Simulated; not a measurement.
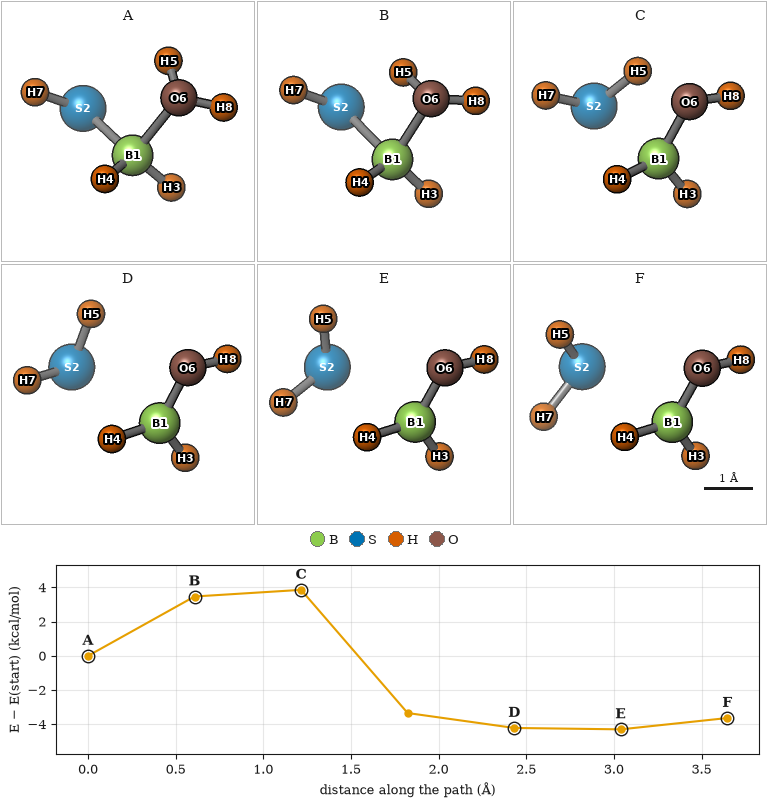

A search for the minimum-energy path of BH₅SO by the nudged elastic band. Images are numbered from 0 (start) to 6 (end). Frames A to F are images 0, 1, 2, 4, 5, 6. The picture is a ball-and-stick view, seen at a tilt.

These are results of RKS PBE-D4/def2-SVP, not measurements.

The input:
```yaml
crystal:
  periodic: [false, false, false]
  atoms:
    - {symbol: B, position_ang: [-0.090717, -0.405499, -0.529171]}
    - {symbol: S, position_ang: [1.590400, 0.410733, -0.485855]}
    - {symbol: H, position_ang: [0.007099, -1.593719, -0.372590]}
    - {symbol: H, position_ang: [-0.852029, -0.011966, -1.361999]}
    - {symbol: H, position_ang: [-0.054827, 0.551540, 1.367509]}
    - {symbol: O, position_ang: [-0.809549, 0.111544, 0.939353]}
    - {symbol: H, position_ang: [1.258471, 1.591403, -1.032728]}
    - {symbol: H, position_ang: [-1.048747, -0.654135, 1.475481]}
basis:
  gaussian: {orbitals: def2-SVP}
hamiltonian: {xc: pbe, dispersion: d4}
neb:
  images: 5
  climbing: false
  max_iterations: 60
  initial_path: idpp
  spring: 10.0
  final_atoms:
    - {symbol: B, position_ang: [-0.824225, -0.609499, -0.308597]}
    - {symbol: S, position_ang: [1.828027, 0.793561, 0.215881]}
    - {symbol: H, position_ang: [-0.226369, -1.596191, -0.641979]}
    - {symbol: H, position_ang: [-1.045851, 0.288569, -1.069486]}
    - {symbol: H, position_ang: [1.016044, 1.822033, 0.503270]}
    - {symbol: O, position_ang: [-1.392624, -0.520334, 0.917516]}
    - {symbol: H, position_ang: [1.851781, 1.102884, -1.089298]}
    - {symbol: H, position_ang: [-1.206681, -1.281122, 1.472694]}
```

Run as
```bash
dft run in.yaml --threads 2 --pin off --events-out ev --progress --plain --max-ram 4352MiB
```

> Read off the barrier and say what moves.

Forward barrier 3.9 kcal/mol, backward barrier 7.5 kcal/mol, with image 2 at the top; the reaction energy is −3.6 kcal/mol. Image 5 lies below both ends, at −4.3 kcal/mol, so an end isn't at the bottom of its valley. Breaking: B1–S2 (1.87 → 2.33 at the top → 3.05 Å), H5–O6 (0.97 → 1.76 at the top → 3.39 Å). Forming: S2–H5 (2.48 → 1.41 at the top → 1.34 Å). The band converged in 12 iterations. The largest component of the band force went from 3.1 to 0.015 eV/Å. No image climbed, so unless symmetry puts the highest image on the saddle point, the true maximum along this path can be higher. The largest force component is 0.63 eV/Å at the start and 0.60 eV/Å at the end; unless such forces sit on atoms held in place, that end is no minimum, and the barrier measured from it can be far off.

Run time: the run behind this (8 atoms in its input) needed 59 s on 2 threads of Intel Xeon Platinum 8488C. The host was shared, so the time is rough. The program was a development build.
